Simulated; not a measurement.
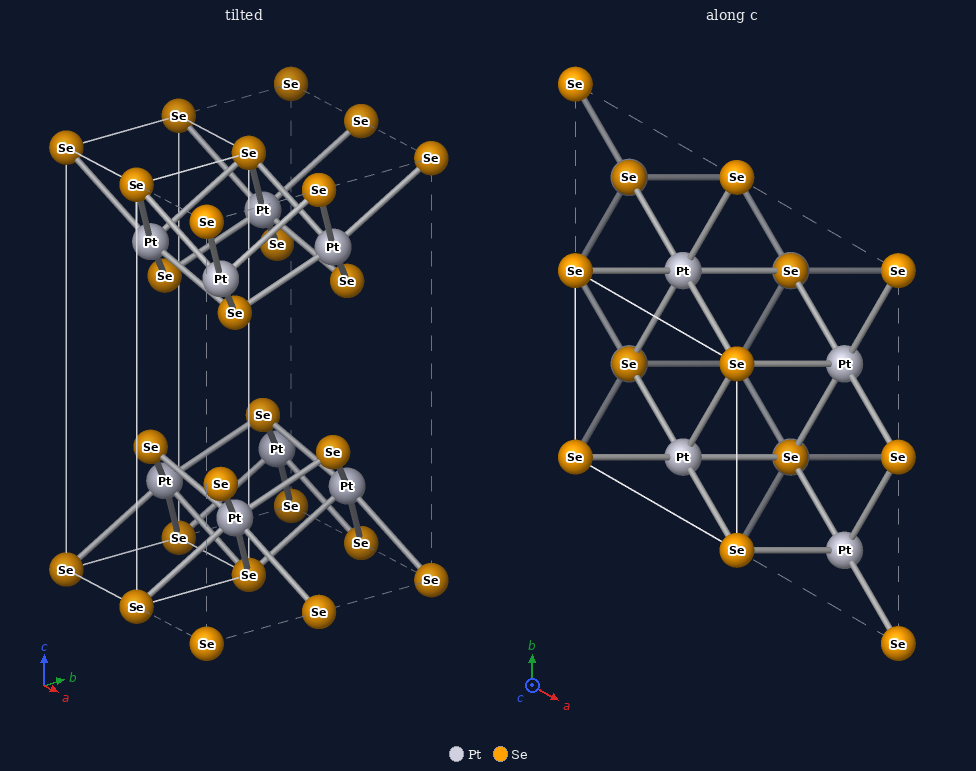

This ball-and-stick model is shown slightly off an axis and along the c axis. One conventional unit cell is drawn solid; the view covers 2×2×1 cells. Cell: a = 3.762 Å, b = 3.762 Å, c = 8.836 Å, α = 90.00°, β = 90.00°, γ = 120.00°.

- The structure is one of Pt2Se3.
- Space group: P-3m1 (No. 164). Lattice: primitive hexagonal.
- The cell comprises 1 formula unit: 2 Pt, 3 Se.
- The Pt atoms are each bonded to six Se in a distorted octahedral arrangement at about 2.5 to 2.7 Å. Se takes two kinds of site: 1a with six Pt in an octahedral arrangement at about 2.7 Å; 2d with three Pt in a trigonal pyramidal arrangement at about 2.5 Å.
- The contacts within bonding distance build Pt2Se3 layers parallel to (001).

The model was built from a textbook structure type filled with these elements (whether it is the usual form wasn't checked). What is shown is the relaxed result from DFT PBE, scalar-relativistic, plane waves, PAW.

The PBE cell relaxation behind this (5 atoms in its input) took 95 s of wall time on one thread (processor not recorded). The program was a development build.
